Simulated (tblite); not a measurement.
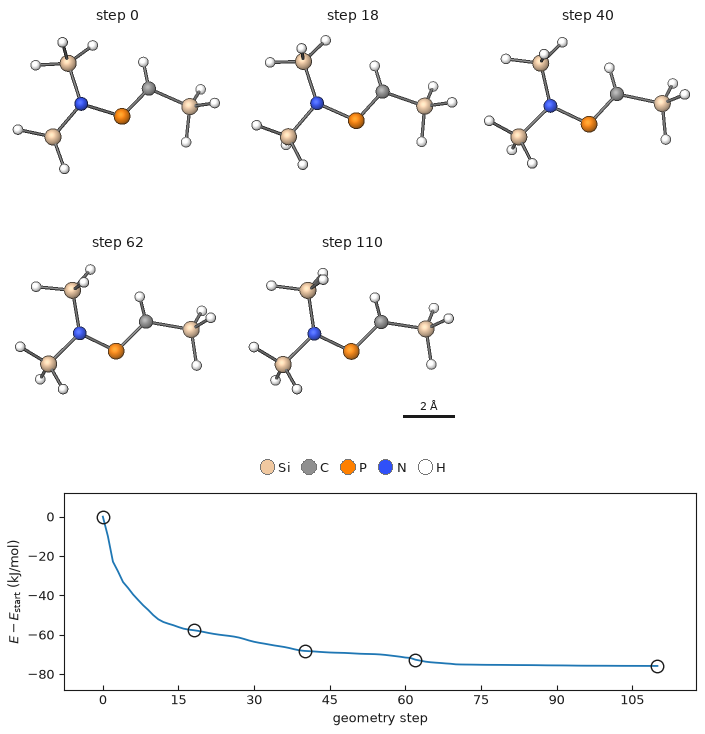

Frames of a relaxation of CH10NPSi3, marked on the history of the run. A ball-and-stick model, seen at a tilt.

These are results of GFN2-xTB geometry optimisation, gas phase in tblite, not measurements. 

### Describe the path.

The largest move after the best rigid fit is that of an H atom, 1.10 Å. Largest moves by element: H 1.10 Å, N 0.89 Å, P 0.86 Å, C 0.28 Å, Si 0.25 Å. Near-neighbour distances that change, for instance: N–P 1.807 → 1.707 Å, N–Si 1.805 → 1.759 Å, N–Si 1.763 → 1.747 Å, H–Si 1.454 → 1.470 Å. Among the angles between lasting bonds that change: C–P–N 121.9° → 106.6°, Si–N–Si 113.1° → 124.0°, P–N–Si 114.3° → 124.5°. Among other motions, groups turn about C–Si by about 35°. After 110 geometry steps the energy has fallen by 75.9 kJ/mol. From step 0 to 18: the N atom moves most (0.46 Å), energy −57.7 kJ/mol. From step 18 to 40: the P atom moves most (0.46 Å), energy −10.5 kJ/mol. From step 40 to 62: P and H atoms move most (0.48 Å), energy −4.47 kJ/mol. From step 62 to 110: an H atom moves most (0.25 Å), energy −3.17 kJ/mol.

| step | E − E(0), kJ/mol |
| --- | --- |
| 0 | 0.00 |
| 1 | -9.95 |
| 2 | -22.87 |
| 3 | -27.80 |
| 4 | -33.22 |
| 5 | -36.24 |
| 6 | -39.56 |
| 7 | -42.34 |
| 8 | -45.05 |
| 9 | -47.42 |
| 10 | -50.04 |
| 15 | -56.11 |
| 21 | -59.12 |
| 26 | -60.95 |
| 31 | -64.10 |
| 36 | -66.25 |
| 42 | -68.53 |
| 47 | -69.19 |
| 52 | -69.75 |
| 57 | -70.56 |
| 63 | -73.19 |
| 68 | -74.59 |
| 73 | -75.19 |
| 78 | -75.33 |
| 84 | -75.44 |
| 89 | -75.58 |
| 94 | -75.71 |
| 99 | -75.77 |
| 105 | -75.83 |
| 110 | -75.87 |

Time and hardware: the GFN2-xTB geometry optimisation behind this (16 atoms in its input) needed 0.8 s of wall time on one thread of Arm Neoverse V2, with a peak memory of 0.18 GiB. The host was shared with other jobs, which can slow a run.
